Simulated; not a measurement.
# Dielectric response of CdS (10-10) films, part 5 of 5

Wanted: ε of wurtzite CdS (10-10) by finite fields on slabs, and the band edges against the vacuum where run.

Plane-wave DFT, PBE, built-in PAW (the session's first sound run).

So far. Step 23 (Response with the atoms relaxed, 24 atoms, units 6): The induced dipole is that of a conductor 19.91 Å thick. Step 26 (The bulk crystal): The gap is 1.22 eV.

### Step 27. Band edges against the vacuum, levels PBE

This step: plane-wave DFT, PBE, built-in PAW; band edges against the vacuum, bulk levels by PBE.

System of this step: CdS (10-10), 6 units. The cell holds 24 atoms: 12 Cd and 12 S. Its edges and angles: a = 4.140 Å, b = 6.720 Å, c = 37.122 Å, α = 90.0°, β = 90.0°, γ = 90.0°. It derives from CdS (wurtzite CdS). Vacuum lies along c.

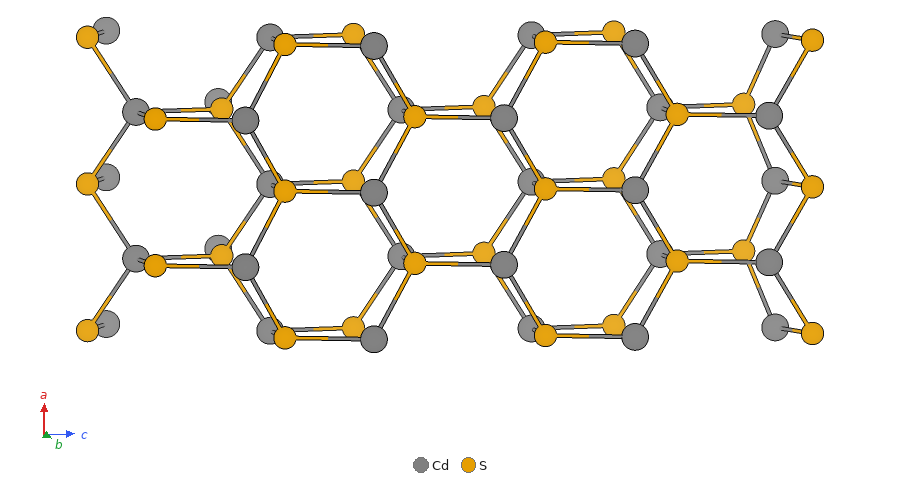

The cell of this step (cadmium grey, sulfur orange). 2×1×1 cells are drawn. Some periodic images of atoms are drawn too.

The averaged potential in the middle of the thickest slab ties the bulk's levels to the vacuum level.

Input file align.yaml:

```yaml
surface:
  bulk: { run: bulk.run }
  slab: { run: end6.run, axis: 3 }
  face: plus
  period: 3.58535
```

Launch:

```sh
$ dft align-bands align.yaml -- --threads 8 --pin off
```

Numbers of over 12 decimals in the logs are rounded to 6 here.

What it wrote:

```text
plus face
ionisation energy 5.791 eV
electron affinity 4.574 eV
  bulk: levels by pbe on the potential of pbe; from 16.77 to 20.35 Å its average varies by 0.2098 eV and climbs by +0.0000; the bulk's density to 2.95 % (its layers are strained against the bulk's: take a thicker slab or side, or run the bulk at their strain)
  vacuum: slopes by 0.0000 eV/Å; line-up 7.0378 eV
  the slab's own level stands -0.126 eV from the bulk's
  of the slab's run: its band edges are its mesh's, and a band can turn off it. A run with kpoints.band_path: { path: [VBM, CBM], npoints: 1 } finds the zone's; about 18.561 Å the layers repeat after 3.6913 Å and not after the period of 3.5854 Å: give that distance, and run the bulk at this side's strain, or take a thicker slab or side; the potential's macroscopic average varies by 0.2098 eV from 16.768 to 20.354 Å, more than 0.03 eV: the crystal is too thin there to have an interior, or the window reaches out of it, or the period is not the layers'
```

Run time: 0.06 s. Hardware: 8 threads of Arm Neoverse V2, shared host.

This step gave:

```
ionisation energy : 5.791 eV
electron affinity : 4.574 eV
slab level shift  : -0.1259 eV
```

Check by hand: ionisation energy less affinity, 5.79 − (4.57) = 1.22 eV, is the bulk gap at this level.

The program warns that the averaged potential varies by 0.21 eV in the slab's middle, which these edges carry as an error.

### Step 28. The bulk with HSE06, k-mesh 6×6×4

This step: plane-wave DFT, HSE06, built-in PAW.

System of this step: wurtzite CdS. It takes space group P6_3mc (No. 186, hexagonal). Conventional cell: a = 4.140 Å, b = 4.140 Å, c = 6.720 Å, α = 90.00°, β = 90.00°, γ = 120.00°. Nearest to Cd lie 4 S at 2.53 Å. Nearest to S lie 4 Cd at 2.53 Å. Farther neighbours and most contacts between anions are not listed.

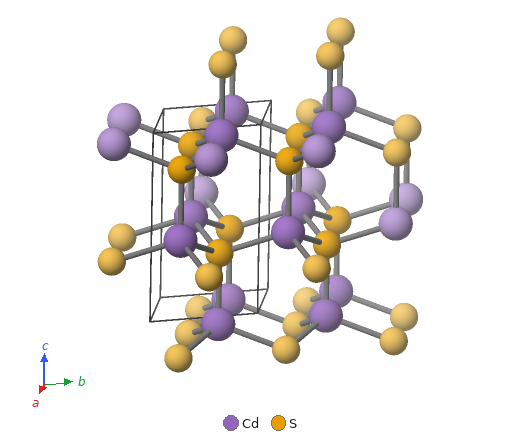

The cell of this step (cadmium purple, sulfur orange). 2×2×1 cells are drawn. Some periodic images of atoms are drawn too.

A hybrid functional removes part of the gap error, and is affordable in the small bulk cell.

Input file input.yaml:

```yaml
crystal:
  lattice:
    - [4.14, 0.0, 0.0]
    - [-2.07, 3.5853451717, 0.0]
    - [0.0, 0.0, 6.72]
  atoms:
    - { symbol: Cd, position: [0.3333333333, 0.6666666667, 0.0] }
    - { symbol: Cd, position: [0.6666666667, 0.3333333333, 0.5] }
    - { symbol: S, position: [0.3333333333, 0.6666666667, 0.377] }
    - { symbol: S, position: [0.6666666667, 0.3333333333, 0.877] }
kpoints:
  mp_grid: { grid: [6, 6, 4] }
hamiltonian:
  xc: hse06
scf:
  occupations: { method: fixed }
  convergence: { dr2_threshold: 1.0e-08 }
output:
  eigenvalues: true
checkpoint:
  write: bulk-hse.run
  compress: false
  write_wavefunctions: false
```

Launch:

```sh
$ dft run input.yaml --threads 8 --pin off --max-ram 12288MiB --backend cpu --events-out ev --progress --plain --runs-dir out
```

What it wrote:

```text
[...]
davidson cushion auto → on  (no smearing: the cushion is to keep the highest requested band from converging to the state above it; pin scf.eigensolver.cushion to override)
Crystal: 4 atoms, lattice volume = 99.747 Å³
Basis set: ecut = 420 eV, 1943 PW (Γ)
Bands: 32, of which v1, the nominal top of the filled ones, is band 26 counted from 1 (25 counted from 0)
Symmetry: 12 space group operations
[...]
k-points: 21 of 144 (time reversal used)
[...]
SCF iter   1: F=—  HF=-18315.621381 eV  |F-HF|=—  |Δ(HF+E_count)|=         —  Δρ=9.77e-4  dr2=1.05e-3  ethr=1.77e-3  ⟨swp⟩=9.0  Hψ=3259  notcnv=0
[...]
SCF iter   2: F=-18315.621823 eV  HF=-18315.621732 eV  |F-HF|=9.17e-5  |Δ(HF+E_count)|=   3.51e-4  Δρ=2.00e-4  dr2=1.89e-5  ethr=3.63e-8  ⟨swp⟩=3.0  Hψ=3952  notcnv=0
SCF 1 stopped early in 2 iterations: F = -18315.621823 eV  dr2 = 1.89e-5
[...]
Exchange kernel: α = 0.2500, screened, ω = 0.2079 Å⁻¹, Wigner–Seitz truncation, v(0) = 1046.8336 eV·Å³, q-mesh 6×6×4, nearest image of the exchange supercell L = 24.84 Å, pair-density grid 20×20×30, without the augmentation charges, whose exchange is taken in its separable form by FFT convolution over the k-point mesh (sized by the pseudopotential files, 24×24×45 at the most), smooth part of the exact exchange by density-matrix convolution
Frozen-core exchange: fock
SCF iter   1: F=—  HF=-18324.385105 eV  |F-HF|=—  |Δ(HF+E_count)|=         —  Δρ=6.66e-3  dr2=3.48e-2  ethr=3.63e-7  ⟨swp⟩=7.2  Hψ=3719  notcnv=0
[...]
SCF iter   6: F=-18324.389608 eV  HF=-18324.389608 eV  |F-HF|=1.14e-7  |Δ(HF+E_count)|=   7.76e-6  Δρ=2.45e-5  dr2=2.12e-6  ethr=5.96e-8  ⟨swp⟩=3.0  Hψ=1817  notcnv=0
SCF 2 stopped early in 6 iterations: F = -18324.389608 eV  dr2 = 2.12e-6
[...]
hybrid outer 1: dexx = +1.612e-2 eV, tail = 4.91e-5 eV
[...]
Frozen-core exchange: fock
SCF iter   1: F=—  HF=-18324.389675 eV  |F-HF|=—  |Δ(HF+E_count)|=         —  Δρ=4.86e-5  dr2=6.28e-7  ethr=4.72e-7  ⟨swp⟩=3.2  Hψ=1648  notcnv=0
[...]
SCF iter   4: F=-18324.389675 eV  HF=-18324.389675 eV  |F-HF|=5.86e-9  |Δ(HF+E_count)|=   1.61e-7  Δρ=2.35e-6  dr2=7.15e-9  ethr=2.12e-11  ⟨swp⟩=4.7  Hψ=2299  notcnv=0  defer=4
SCF 3 converged in 4 iterations: F = -18324.389675 eV  dr2 = 7.15e-9
hybrid outer 2: dexx = +4.347e-7 eV, tail = 5.60e-8 eV, Δε = 2.86e-3 eV (about 1.14e-4 eV left of the loop's levels)
hybrid SCF converged: 2 outer / 10 inner (+2 warm-up), last move |dexx| = 4.35e-7 eV, tail = 5.60e-8 eV
[...]
Free energy (F): -18324.389676 eV
Frozen-core exchange: fock
[...]
Internal energy: -18324.389676 eV  (E = F + TS)
E sigma→0 (E₀):  -18324.389676 eV
Fermi energy:    6.186291 eV
[...]
--- Band table (eV; the first three rows and the last of 21) ---
  k-point 0: bands = [... 22 lower, 5.3742, 6.1498, 6.1863, 6.1863, 8.4274, 10.0580, 13.8149, 13.8149, ... 2 higher]
  k-point 1: bands = [... 22 lower, 5.4867, 5.4867, 6.0605, 6.0605, 9.2727, 10.1403, 13.6424, 13.8781, ... 2 higher]
  k-point 2: bands = [... 22 lower, 5.7670, 5.7670, 5.7670, 5.7670, 10.1165, 10.1165, 13.5006, 13.5006, ... 2 higher]
  k-point 20: bands = [... 22 lower, 3.5946, 3.5946, 5.0047, 5.0047, 11.7451, 11.7451, 13.3207, 13.3207, ... 2 higher]
```

Wall time 10 s (8 threads); peak memory 2.8 GiB.

This step gave:

| Property | Result |
| --- | --- |
| gap on the k-mesh | 2.241 eV |

The gap is 2.24 eV.

### Step 29. Band edges against the vacuum, levels HSE06

This step: plane-wave DFT, PBE, built-in PAW; band edges against the vacuum, bulk levels by HSE06.

System of this step: CdS (10-10), 6 units. The cell holds 24 atoms: 12 Cd and 12 S. Its edges and angles: a = 4.140 Å, b = 6.720 Å, c = 37.122 Å, α = 90.0°, β = 90.0°, γ = 90.0°. It derives from CdS (wurtzite CdS). Vacuum lies along c.

The same line-up with the hybrid's levels.

Input file align.yaml:

```yaml
surface:
  bulk: { run: bulk.run, levels_from: { run: bulk-hse.run } }
  slab: { run: end6.run, axis: 3 }
  face: plus
  period: 3.58535
```

Launch:

```sh
$ dft align-bands align.yaml -- --threads 8 --pin off
```

What it wrote:

```text
plus face
ionisation energy 6.437 eV
electron affinity 4.195 eV
  bulk: levels by hse06 on the potential of pbe; from 16.77 to 20.35 Å its average varies by 0.2098 eV and climbs by +0.0000; the bulk's density to 2.95 % (its layers are strained against the bulk's: take a thicker slab or side, or run the bulk at their strain)
  vacuum: slopes by 0.0000 eV/Å; line-up 7.0378 eV
  of the bulk's run: of the levels' run: its band edges are its mesh's, and a band can turn off it. A run with kpoints.band_path: { path: [VBM, CBM], npoints: 1 } finds the zone's; its band edges are of a coarser mesh than the slab's or the interface's, whose density can shift them: a run under levels_from is taken as it is
[...]
```

Run time: 0.07 s. Hardware: 8 threads.

This step gave:

| Item | Value |
| --- | --- |
| ionisation energy | 6.437 eV |
| electron affinity | 4.195 eV |

Check by hand: ionisation energy less affinity, 6.44 − (4.20) = 2.24 eV, is the bulk gap at this level.

The program warns that the averaged potential varies by 0.21 eV in the slab's middle, which these edges carry as an error.

### Step 30. Varying the input

This step: plane-wave DFT, PBE, built-in PAW.

System of this step: CdS (10-10), 3 units. The cell holds 12 atoms: 6 Cd and 6 S. Its edges and angles: a = 4.140 Å, b = 6.720 Å, c = 26.366 Å, α = 90.0°, β = 90.0°, γ = 90.0°. It derives from CdS (wurtzite CdS). Vacuum lies along c.

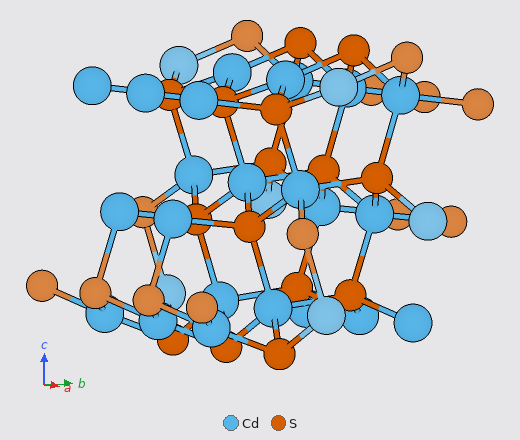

The cell of this step (cadmium blue, sulfur orange). 2×1×1 cells are drawn. Some periodic images of atoms are drawn too.

An input spoilt on purpose, to show how the run answers: it repeats the earlier run at 0.1 V/Å, 3 units with output.write_potential from write_potential to write-potential, and scf.max_iter set to 60; its output block differs too.

Input file input.yaml:

```yaml
crystal:
  lattice:
    - [4.14, 0.0, 0.0]
    - [0.0, 6.72, 0.0]
    - [0.0, 0.0, 26.3658054006]
  atoms:
    - { symbol: Cd, position: [0.0, 0.0450367026, 0.359261742] }
    - { symbol: S, position: [0.0, 0.3831172383, 0.3269438477] }
    - { symbol: Cd, position: [0.5, 0.4833259363, 0.3755321226] }
    - { symbol: S, position: [0.5, 0.8665987412, 0.3882895866] }
    - { symbol: Cd, position: [0.5, -0.0133207096, 0.4821927906] }
    - { symbol: S, position: [0.5, 0.3662420495, 0.4710060104] }
    - { symbol: Cd, position: [0.0, 0.4866792976, 0.5178072068] }
    - { symbol: S, position: [0.0, 0.866242062, 0.5289939917] }
    - { symbol: Cd, position: [0.0, -0.0166740497, 0.6244678779] }
    - { symbol: S, position: [0.0, 0.3665987538, 0.6117104151] }
    - { symbol: Cd, position: [0.5, 0.5450367253, 0.6407382538] }
    - { symbol: S, position: [0.5, 0.8831172526, 0.6730561547] }
kpoints:
  mp_grid: { grid: [6, 4, 1] }
hamiltonian:
  xc: pbe
scf:
  occupations: { method: fixed }
  convergence: { dr2_threshold: 1.0e-10 }
  max_iter: 60
efield:
  axis: 3
  dipole_correction: true
  ramp_position: 0.97
  ramp_width: 0.06
  amplitude: 0.1
output:
  write-potential: true
  write_density: true
  volumetric_format: npy
```

Launch:

```sh
$ dft run input.yaml --threads 8 --pin off --max-ram 12288MiB --backend cpu --events-out ev --progress --plain --runs-dir out
```

What it wrote:

```text
Error: YAML parse error: error: line 34 column 3: unknown field `write-potential`, expected one of write_density, write_potential, write_potential_components, volumetric_format, write_bands, fatbands, populations, hubbard, elf, band_densities, bader, dos, optics, efg, charged_corrections, wannier, polarization, topological_invariants, transmission, current_voltage, crpa, pair_interaction, rpa_energy, embedding, core_ [...]
  --> <input>:34:3
   |
32 |   amplitude: 0.1
33 | output:
34 |   write-potential: true
   |   ^ unknown field `write-potential`, expected one of write_density, write_potential, write_potential_components, volumetric_format, write_bands, fatbands, populations, hubbard, elf, band_densities, bader, dos, optics, efg, charged_corrections, wannier, polarization, topological_invariants, transmission, current_voltage, crpa, pair_interaction, rpa_energy, embedding, core_levels, xc_energy_on_converged_density, boltztrap, local_orbitals, orbitals, eigenstates, states_by_energy, atomic_orbital_hamiltonian, active_space, given_orbital_levels, support_matrices, forces, stress, cutoff_correction, eigenvalues, band_residual_tolerance, publish_guard_bands
35 |   write_density: true
36 |   volumetric_format: npy
   |
```

Elapsed: 0.02 s, on 8 threads; peak memory 0.022 GiB.

The input was rejected at the start.

The program's message: “Error: YAML parse error: error: line 34 column 3: unknown field `write-potential`, expected one of write_density, write_potential, write_potential_components, volumetric_format, write_bands, fatbands, …”

A key was misspelt on purpose.

### Step 31. Varying the input

This step: plane-wave DFT, PBE, built-in PAW, but for the change named below.

Another changed input: it repeats the earlier run at 0.1 V/Å, 3 units with hamiltonian.pseudopotentials to kind: paw, source: jth and basis.ecutwfc to 14.7 Ry.

input.yaml, as its differences from that of step 30:

```diff
@@ -22,2 +22,3 @@
   xc: pbe
+  pseudopotentials: { kind: paw, source: jth }
 scf:
@@ -25,3 +26,2 @@
   convergence: { dr2_threshold: 1.0e-10 }
-  max_iter: 60
 efield:
@@ -33,4 +33,6 @@
 output:
-  write-potential: true
+  write_potential: true
   write_density: true
   volumetric_format: npy
+basis:
+  ecutwfc: "14.7 Ry"
```

What it wrote:

```text
Error: no pseudopotential record for Cd at <dir> Nothing was run.
  By this build's list the table `kind: paw`, `source: jth` of `hamiltonian.pseudopotentials` has no Cd in this build's library.
Fix: take Cd from another table that serves this run, or name a record of your own for Cd alone.
  `kind`, and `accuracy` or `source` (`level` with this project's own files alone, `core` of norm-conserving files with no table named), under `hamiltonian.pseudopotentials` apply to every element of the deck. For PBE this build's library has files of Cd, which may not all serve this run, under
    kind: paw      source: dft, or accuracy: standard or stringent (the limits of `source: dft`: that key's Limitations)
    kind: nc       source: dft or spms, or accuracy: standard or stringent
  To change Cd alone, name a record of the deck's `kind` under `hamiltonian.pseudopotentials.paw`, as `Cd: <path>` (`python -m dft.pseudopotential add <file.upf> <file.paw>` makes one from a UPF file).
  `python` is the interpreter of the environment that holds the engine's wheel, or a checkout's `.venv/bin/python`.
```

Run time: 0.03 s. Hardware: 8 threads; peak memory 0.065 GiB.

The input was rejected at the start.

The program's message: “Error: no pseudopotential record for Cd at <dir> Nothing was run.”

### Step 32. What came out

| Quantity | Value |
| --- | --- |
| electronic ε from the thickness series | 6.24 |
| static ε from the thickness series | 10.5 |
| local electronic ε, middle of 6 units | 6.13 |
| ionisation energy, levels by PBE | 5.79 eV |
| electron affinity, levels by PBE | 4.57 eV |
| ionisation energy, levels by HSE06 | 6.44 eV |
| electron affinity, levels by HSE06 | 4.20 eV |

**Reading.** The films give an electronic ε of 6.24 and a static ε of 10.5. The slope of the series and the field inside the thickest film give 6.24 and 6.13, in agreement. Ions raise ε from 6.24 to 10.5. The static value rests on two thicknesses alone. HSE06 levels deepen the valence edge by 0.65 eV on the same PBE surface dipole. The alignment warns that the averaged potential still varies by 0.21 eV in the slab's middle, which the band edges carry as an error. The in-plane lattice constants are held at typed bulk values. Semilocal functionals tend to overestimate the electronic ε a little.

[Logs are printed without paths, hosts, clocks, repeated set-up lines and the standing remarks that a program may print on its own settings, such as how far it seeks lower states.]

[Hosts, paths, dates, database ids (printed as entryN), source tags and the programs' standing remarks are cut or masked in the printed files.]

[Maps of the electrostatic potential energy from the program leave out the sawtooth potential of an applied field or a dipole correction, so their vacuum need not be flat; planar profiles and work functions include it.]
